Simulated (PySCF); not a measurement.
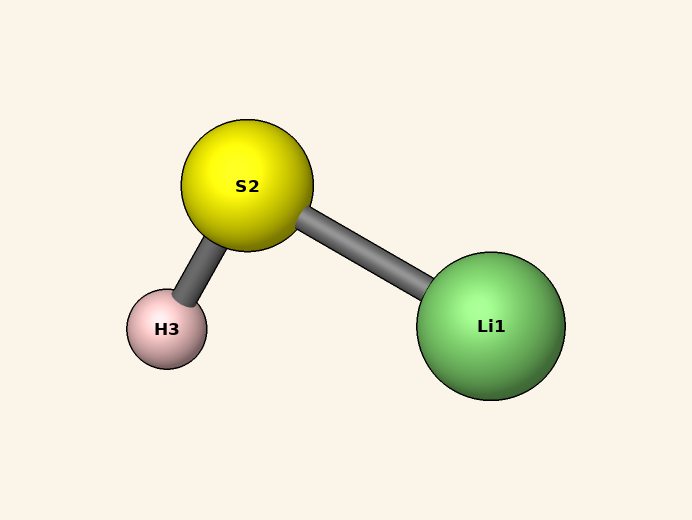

The geometry was computed by an optimisation with PBE0-D3(BJ)/def2-SVP. No frequency run is at hand to confirm it as a minimum. Level of theory: GIAO PBE0/pcSseg-1 NMR shielding, non-relativistic, IEF-PCM water (PySCF 2.14.0). Principal shieldings σ11 ≤ σ22 ≤ σ33, span Ω = σ33 − σ11, skew κ = 3(σiso − σ22)/Ω.

Give the shielding tensors of the Li atoms.

```tsv
atom	σ11	σ22	σ33	σiso	Ω	κ
Li1	79.0	82.3	105.4	88.9	26.4	0.75
```

Shieldings and span in ppm.

Timing: the PBE0/pcSseg-1 NMR shielding run behind this (3 atoms in its input) took 0.9 s of wall time on one thread (processor not recorded).
